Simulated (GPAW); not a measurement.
Run report: SiH$_{3}$S, property calculation

- system: SiH$_{3}$S, multiplicity 2, SMILES [SiH3][S]
- method: PBE/real-space grid, UKS, scalar-relativistic datasets (GPAW 26.7.0)

The run did not end well. The geometry comes from this level: GFN2-xTB.

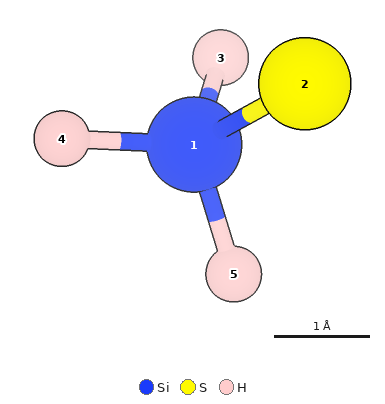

*The input geometry (ball-and-stick view, seen at a tilt; atoms are numbered from 1 in the order of the input).*

Outcome:

```tsv
quantity	value
outcome	stopped at the time limit
hardware	1 thread of AMD EPYC (Zen 3), 189 GiB of memory available, shared host
wall time	5.2 min
peak memory	0.52 GiB
```

Some settings of this run were drawn to be unusual or wrong (mixer set to pulay; beta set to 1.2; nmaxold set to 1; weight set to 1.0). The run was cut off by its time limit, so the output is incomplete.

Input (h3ssi.py):
```python
import numpy as np
from ase.io.zmatrix import parse_zmatrix
from ase.units import Debye
from gpaw import GPAW

atoms = parse_zmatrix("""
Si
S 1 2.11886
H 1 1.456401 2 106.98322
H 1 1.456554 3 112.03199 2 116.55667
H 1 1.456903 3 112.20654 4 126.85338
""")
atoms.center(vacuum=4.5)
atoms.set_initial_magnetic_moments([0.5, 0.5, 0.0, 0.0, 0.0])

calc = GPAW(mode='fd',
            h=0.2,
            maxiter=84,
            symmetry='off',
            xc='PBE',
            mixer={'name': 'pulay', 'beta': 1.2, 'nmaxold': 1, 'weight': 1.0},
            occupations={'name': 'fermi-dirac', 'width': 0.02, 'fixmagmom': True},
            txt='-')
atoms.calc = calc

energy = atoms.get_potential_energy()
print(f'Energy                  {energy:.5f} eV')
forces = atoms.get_forces()
print('Forces (eV/Ang)')
for symbol, f in zip(atoms.symbols, forces):
    print(f'{symbol:2} {f[0]:9.4f} {f[1]:9.4f} {f[2]:9.4f}')
dipole = atoms.get_dipole_moment() / Debye
print(f'Dipole                  {np.linalg.norm(dipole):.3f} D')
```

Run as:
```bash
python3 h3ssi.py
```

What the program printed:
```
__  _  _
 | _ |_)|_||  |
 |__||  | ||/\| - 26.7.0

units:  Angstrom and eV
cores:  1
OpenMP: False

Versions:
  Python: 3.12.14
  ASE:    3.29.0
  Numpy:  2.5.5
  Scipy:  1.18.1
  Libxc:  7.0.0

Input parameters:
  mode=FD(),
  h=0.2,
  maxiter=84,
  mixer=Pulay(name='pulay', nmaxold=1, beta=1.2, weight=1.0, sigma=0.015, g_ss=None),
  occupations=Occupations(name='fermi-dirac', width=0.02, fixmagmom=True),
  symmetry=Symmetry(point_group=False, time_reversal=False),
  xc=XC(name='PBE')

Diagonalizing LCAO Hamiltonian
Converting LCAO to fd mode
        .---------------------------.
       /|                           |
      / |                           |
     /  |                           |
    /   |                           |
   /    |                           |
  /     |                           |
 *      |                           |
 |      |                           |
 |      |                           |
 |      |      HH                   |
 |      |       Si   S              |
 |      |                           |
 |      |      H                    |
 |      .---------------------------.
 |     /                           /
 |    /                           /
 |   /                           /
 |  /                           /
 | /                           /
 |/                           /
 *---------------------------*

Atoms  # Å, Bohr magnetons
|   | symbol |        x |        y |        z |    initial magnetic moments |
|---|--------|----------|----------|----------|-----------------------------|
| 0 |     Si | 4.925403 | 5.202967 | 5.706178 | ( 0.0000,  0.0000,  0.5000) |
| 1 |      S | 7.044263 | 5.202967 | 5.706178 | ( 0.0000,  0.0000,  0.5000) |
| 2 |      H | 4.500000 | 6.595855 | 5.706178 | ( 0.0000,  0.0000,  0.0000) |
| 3 |      H | 4.507677 | 4.504086 | 6.913911 | ( 0.0000,  0.0000,  0.0000) |
| 4 |      H | 4.508822 | 4.500000 | 4.500000 | ( 0.0000,  0.0000,  0.0000) |

Unit cell  # Å
| periodic |         x |         y |         z |   lengths |    angles |
|----------|-----------|-----------|-----------|-----------|-----------|
|       no | 11.544263 |  0.000000 |  0.000000 | 11.544263 | 90.000000 |
|       no |  0.000000 | 11.095855 |  0.000000 | 11.095855 | 90.000000 |
|       no |  0.000000 |  0.000000 | 11.413911 | 11.413911 | 90.000000 |

Number of symmetries: 1
Symmetry operations  # r_c * U_cc + t_c -> r_c
|   | kind |            matrix            |
|---|------|------------------------------|
| 0 |  E   |  1, 0, 0,  0, 1, 0,  0, 0, 1 |

BZ-sampling:
  Number of BZ points: 1
  Number of IBZ points: 1

  Monkhorst-Pack size: [1, 1, 1]
  Monkhorst-Pack shift: [0, 0, 0]

K-points  # in reciprocal-cell coordinates
|   |                                coordinates |     weight |
|---|--------------------------------------------|------------|
| 0 | (  0.00000000,   0.00000000,   0.00000000) | 1.00000000 |

Uniform wave function grid shape: (np.int64(55), np.int64(55), np.int64(55))
Spin-components: 2 (collinear spins)
Bands:           11
Projectors:      19
Spin-degeneracy: 1
Datatype:        float64

  Storage: CPU
  Wave functions: 29_282_000 bytes (29_282_000 per core)

Parallelization:
  kpt:    1
  domain: 1
  band:   1

Density:
  Valence electrons: 13.0
  Components: 2
  Grid points: [56 56 56]
  Charge: 0.0  # |e|

Potential:
  Grid points: [56 56 56]

species:
  Si:
    name:    Silicon
    Z:       14.0
    valence: 4
    core:    10
    charge:  0.0  # [|e|]
    file:    Si.PBE.gz
    compensation charges:
      type: gauss
      rc: 0.33  # [Å]
      lmax: 2
    cutoffs:
      filter: 1.86  # [Å]
      core: 2.06  # [Å]
    projectors
    | kind |    occ | energy [eV] | rcut [Å] |
    |------|--------|-------------|----------|
    |   3s |  2.000 |     -10.812 |    1.058 |
    |   3p |  2.000 |      -4.081 |    1.058 |
    |    s |        |      16.399 |    1.058 |
    |    p |        |      23.130 |    1.058 |
    |    d |        |       0.000 |    1.058 |

    Using partial waves for Si as LCAO basis

  S:
    name:    Sulfur
    Z:       16.0
    valence: 6
    core:    10
    charge:  0.0  # [|e|]
    file:    S.PBE.gz
    compensation charges:
      type: gauss
      rc: 0.24  # [Å]
      lmax: 2
    cutoffs:
      filter: 1.77  # [Å]
      core: 1.66  # [Å]
    projectors
    | kind |    occ | energy [eV] | rcut [Å] |
    |------|--------|-------------|----------|
    |   3s |  2.000 |     -17.254 |    0.974 |
    |   3p |  4.000 |      -7.008 |    0.979 |
    |    s |        |       9.957 |    0.974 |
    |    p |        |      20.203 |    0.979 |
    |    d |        |       0.000 |    0.900 |

    Using partial waves for S as LCAO basis

  H:
    name:    Hydrogen
    Z:       1.0
    valence: 1
    core:    0
    charge:  0.0  # [|e|]
    file:    H.PBE.gz
    compensation charges:
      type: gauss
      rc: 0.15  # [Å]
      lmax: 2
    cutoffs:
      filter: 0.85  # [Å]
      core: 0.53  # [Å]
    projectors
    | kind |    occ | energy [eV] | rcut [Å] |
    |------|--------|-------------|----------|
    |   1s |  1.000 |      -6.494 |    0.476 |
    |    s |        |      20.717 |    0.476 |
    |    p |        |       0.000 |    0.476 |

    Using partial waves for H as LCAO basis

Reference energy: -18781.434635  # eV

eigensolver:
  PPCG
  Converge bands: occupied
  niter=2

density mixing:
  Pulay-Mixer
  Linear mixing parameters: 1.2
  Old densities: 1
  No metric

occupation numbers:
  Fixed magnetic moment: 1.000
  Fermi-Dirac:
    width: 0.0200  # eV

FastPoissonSolver using
    Stencil: 6*3+1=19 point O(h^6) finite-difference Laplacian
    FFT axes: []
    FST axes: [np.int64(0), np.int64(1), np.int64(2)]

xc functional:
  name: PBE with 2 nearest neighbor stencil
interpolation: tri-quintic # 5. degree polynomial

Initialization done in: 6.654 s

convergence criteria:
- Maximum [total energy] change in last 3 cyles: 0.0005 eV / valence electron
- Maximum integral of absolute [dens]ity change: 0.0001 electrons / valence electron
- Maximum integral of absolute [eigenst]ate change: 4e-08 eV^2 / valence electron
maximum number of iterations: 84

SCF iterations
|iter     |     time |      energy | eigst |  dens |  magmom |
|---------|----------|-------------|-------|-------|---------|
|iter:   1| 00:00:10 |  -19.083810 | +0.99 |       |  +0.9948|
|iter:   2| 00:00:16 |  -18.909457 | +0.67 | -0.60 |  +1.0010|
|iter:   3| 00:00:21 |  -19.795798 | +0.73 | -0.83 |  +0.9998|
|iter:   4| 00:00:27 |  -26.830071 | +1.38 | -0.76 |  +1.0000|
|iter:   5| 00:00:33 |  -98.483379 | +2.32 | -0.33 |  +1.0000|
|iter:   6| 00:00:38 | -453.524105 | +3.34 | +0.08 |  +1.0000|
|iter:   7| 00:00:43 | -514.466008 | +3.42 | +0.32 |  +1.0000|
|iter:   8| 00:00:48 | -271.028930 | +3.52 | +0.37 |  +1.0000|
|iter:   9| 00:00:52 | -227.272248 | +3.45 | +0.34 |  +1.0000|
|iter:  10| 00:00:57 | -418.777154 | +3.30 | +0.34 |  +1.0000|
|iter:  11| 00:01:03 | -480.425092 | +3.38 | +0.36 |  +1.0000|
|iter:  12| 00:01:10 | -289.726412 | +3.50 | +0.38 |  +1.0000|
|iter:  13| 00:01:16 | -229.414897 | +3.33 | +0.38 |  +1.0000|
|iter:  14| 00:01:22 | -479.621651 | +3.29 | +0.37 |  +1.0000|
|iter:  15| 00:01:28 | -539.193792 | +3.56 | +0.40 |  +1.0000|
|iter:  16| 00:01:34 | -284.168332 | +3.54 | +0.40 |  +1.0000|
|iter:  17| 00:01:39 | -235.516891 | +3.31 | +0.37 |  +1.0000|
|iter:  18| 00:01:45 | -456.011362 | +3.48 | +0.37 |  +1.0000|
|iter:  19| 00:01:51 | -500.103891 | +3.41 | +0.38 |  +1.0000|
|iter:  20| 00:01:57 | -266.862913 | +3.45 | +0.39 |  +1.0000|
|iter:  21| 00:02:02 | -216.751329 | +3.29 | +0.35 |  +1.0000|
|iter:  22| 00:02:08 | -459.417397 | +3.35 | +0.35 |  +1.0000|
|iter:  23| 00:02:13 | -522.931271 | +3.50 | +0.38 |  +1.0000|
|iter:  24| 00:02:19 | -325.884458 | +3.50 | +0.39 |  +1.0000|
|iter:  25| 00:02:25 | -294.321012 | +3.29 | +0.37 |  +1.0000|
|iter:  26| 00:02:31 | -471.472482 | +3.49 | +0.37 |  +1.0000|
|iter:  27| 00:02:36 | -446.271126 | +3.43 | +0.39 |  +1.0000|
|iter:  28| 00:02:41 | -307.040017 | +3.51 | +0.41 |  +1.0000|
|iter:  29| 00:02:47 | -272.769781 | +3.28 | +0.40 |  +1.0000|
|iter:  30| 00:02:53 | -441.961563 | +3.46 | +0.38 |  +1.0000|
|iter:  31| 00:02:59 | -460.309941 | +3.45 | +0.39 |  +1.0000|
|iter:  32| 00:03:05 | -307.380613 | +3.45 | +0.39 |  +1.0000|
|iter:  33| 00:03:11 | -263.102360 | +3.39 | +0.38 |  +1.0000|
|iter:  34| 00:03:16 | -420.152743 | +3.45 | +0.36 |  +1.0000|
|iter:  35| 00:03:21 | -485.690019 | +3.44 | +0.38 |  +1.0000|
|iter:  36| 00:03:26 | -327.279390 | +3.47 | +0.39 |  +1.0000|
|iter:  37| 00:03:32 | -265.129730 | +3.43 | +0.39 |  +1.0000|
|iter:  38| 00:03:38 | -426.972555 | +3.43 | +0.39 |  +1.0000|
|iter:  39| 00:03:43 | -493.823537 | +3.44 | +0.39 |  +1.0000|
|iter:  40| 00:03:49 | -323.438516 | +3.51 | +0.40 |  +1.0000|
|iter:  41| 00:03:54 | -257.007377 | +3.34 | +0.38 |  +1.0000|
|iter:  42| 00:03:59 | -408.593316 | +3.47 | +0.36 |  +1.0000|
|iter:  43| 00:04:03 | -426.670200 | +3.51 | +0.39 |  +1.0000|
|iter:  44| 00:04:08 | -327.721792 | +3.40 | +0.39 |  +1.0000|
|iter:  45| 00:04:12 | -323.180797 | +3.27 | +0.38 |  +1.0000|
|iter:  46| 00:04:18 | -422.527578 | +3.54 | +0.38 |  +1.0000|
|iter:  47| 00:04:23 | -395.905149 | +3.42 | +0.39 |  +1.0000|
|iter:  48| 00:04:28 | -320.196170 | +3.52 | +0.39 |  +1.0000|
|iter:  49| 00:04:33 | -288.282007 | +3.25 | +0.38 |  +1.0000|
|iter:  50| 00:04:38 | -452.278382 | +3.45 | +0.37 |  +1.0000|
|iter:  51| 00:04:44 | -415.097019 | +3.47 | +0.38 |  +1.0000|
|iter:  52| 00:04:49 | -320.137835 | +3.51 | +0.39 |  +1.0000|
|iter:  53| 00:04:55 | -281.104118 | +3.38 | +0.38 |  +1.0000|
|iter:  54| 00:05:01 | -454.665063 | +3.42 | +0.38 |  +1.0000|
|iter:  55| 00:05:06 | -438.667395 | +3.44 | +0.38 |  +1.0000|
```
